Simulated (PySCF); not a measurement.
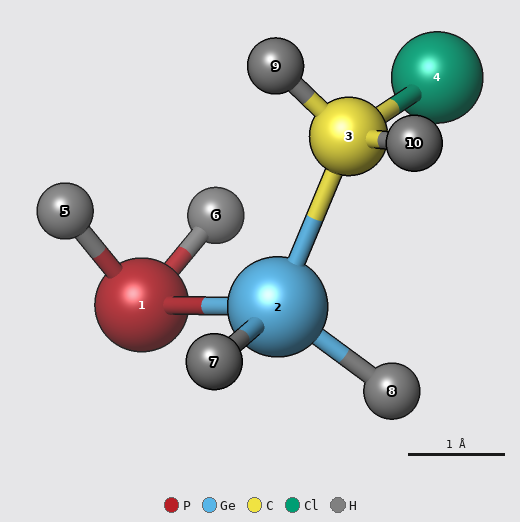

Figure 1. The structure as given in the input (ball-and-stick view, seen at a tilt; atoms are numbered from 1 in the order of the input). Sticks mark near contacts.

# NMR shielding calculation, with input and output: CH6ClGeP

- system: CH6ClGeP, SMILES [PH2][GeH2][CH2]Cl
- method: GIAO B97-2/def2-SVPD NMR shielding, non-relativistic, IEF-PCM tetrahydrofuran (PySCF 2.14.0)

The geometry comes from this level: GFN2-xTB. It belongs to a series of runs on one base structure; here: solvent tetrahydrofuran; B97-2/def2-SVPD. Figures and captions count atoms from 1; the log counts them from 0 in places.

### The program's output
```
coarse grid: 40160 points
cycle   1  E = -2920.3096029556  dE = -5.048e-01  |g| = 3.021e-01  |ddm| = 3.549e+00
cycle   2  E = -2920.3107424253  dE = -1.139e-03  |g| = 3.264e-01  |ddm| = 6.955e-01
cycle   3  E = -2920.3256259015  dE = -1.488e-02  |g| = 2.314e-02  |ddm| = 3.543e-01
cycle   4  E = -2920.3257172215  dE = -9.132e-05  |g| = 8.782e-03  |ddm| = 4.192e-02
cycle   5  E = -2920.3257351023  dE = -1.788e-05  |g| = 2.699e-03  |ddm| = 1.735e-02
cycle   6  E = -2920.3257369926  dE = -1.890e-06  |g| = 8.257e-04  |ddm| = 5.107e-03
final grid: 80152 points
cycle   7  E = -2920.3257245722  dE =  1.293e-07  |g| = 1.183e-03  |ddm| = 4.712e-03
cycle   8  E = -2920.3257241303  dE =  4.419e-07  |g| = 1.744e-03  |ddm| = 3.568e-03
cycle   9  E = -2920.3257249484  dE = -8.181e-07  |g| = 4.125e-05  |ddm| = 2.143e-03
cycle  10  E = -2920.3257249488  dE = -3.765e-10  |g| = 6.258e-06  |ddm| = 6.664e-05
```

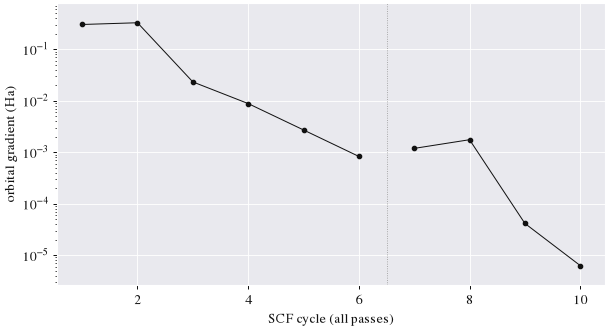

Figure 2. Convergence of the self-consistent field: orbital gradient against the SCF cycle. The dotted line marks the change from a coarse to the final integration grid. The first 6 cycles use a coarse grid, the final grid takes over at cycle 7, and the field converges after 10 cycles in all.

```
converged SCF energy = -2920.3257249488

GIAO shielding tensors (ppm)
atom      isotropic    diamagn.    paramagn.     s11        s22        s33       span
  0 P      675.965     962.946    -286.981    625.920    672.089    729.887    103.967
  1 Ge    1580.573    2758.006   -1177.434   1450.135   1624.620   1666.962    216.827
  2 C      158.400     250.770     -92.370    135.696    152.055    187.449     51.753
  3 Cl     958.055    1147.325    -189.270    862.434    900.830   1110.899    248.465
  4 H       30.692      30.991      -0.299     25.077     27.631     39.367     14.290
  5 H       30.135      31.941      -1.806     23.628     29.296     37.479     13.851
  6 H       27.290      29.656      -2.366     20.338     22.100     39.432     19.094
  7 H       27.663      29.744      -2.082     20.874     23.057     39.057     18.184
  8 H       28.514      29.793      -1.279     22.924     27.448     35.171     12.247
  9 H       28.223      28.404      -0.181     21.779     27.640     35.248     13.469
```

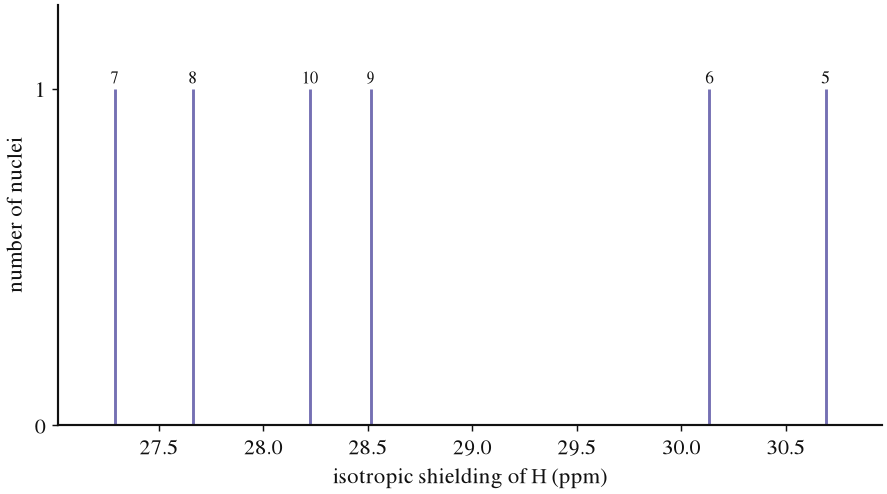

Figure 3. Isotropic shieldings of the hydrogen nuclei in this fixed geometry, labelled by atom number; shielding grows to the right, so chemical shift grows to the left. The least shielded is H7 (27.3 ppm), the most shielded H5 (30.7 ppm).

This output came from the following input.

### Input
```
{"job": {"kind": "nmr", "xc": "B97-2", "basis": "def2-SVPD", "solvent": "tetrahydrofuran", "pop": false}, "charge": 0, "multiplicity": 1}
P      2.155504    -0.213743    -0.668851
Ge     0.185230     0.885660    -0.243755
C     -1.262433    -0.238539     0.558856
Cl    -1.630939    -1.538738    -0.596044
H      2.241551    -0.683629     0.637498
H      1.491646    -1.353201    -1.100229
H      0.385467     2.066461     0.684705
H     -0.401171     1.467073    -1.504108
H     -0.976563    -0.709332     1.496528
H     -2.179409     0.322641     0.712873
```

The first line tells a small driver script what to run in PySCF; the rest is the geometry in Å.

Command:
```bash
OMP_NUM_THREADS=1 python <driver script> task.json out
```

### Results in brief

```csv
quantity,value
outcome,converged
total energy,−2920.325725 hartree
HOMO,−7.33 eV
LUMO,0.09 eV
dipole moment,2.18 D
"isotropic shielding, P",676.0 ppm
"isotropic shielding, Ge",1580.6 ppm
"isotropic shielding, C",158.4 ppm
"isotropic shielding, Cl",958.1 ppm
"isotropic shielding, H",27.3 to 30.7 ppm
hardware,"1 CPU thread, shared host"
wall time,12 s
peak memory,0.87 GiB
```

### Remarks

Settings chosen away from the usual ones: solvent tetrahydrofuran; B97-2/def2-SVPD. Spin–orbit coupling is left out, which matters for the heavy atoms.

Hardware used: one thread of Arm Neoverse V2. The machine was shared with other jobs.
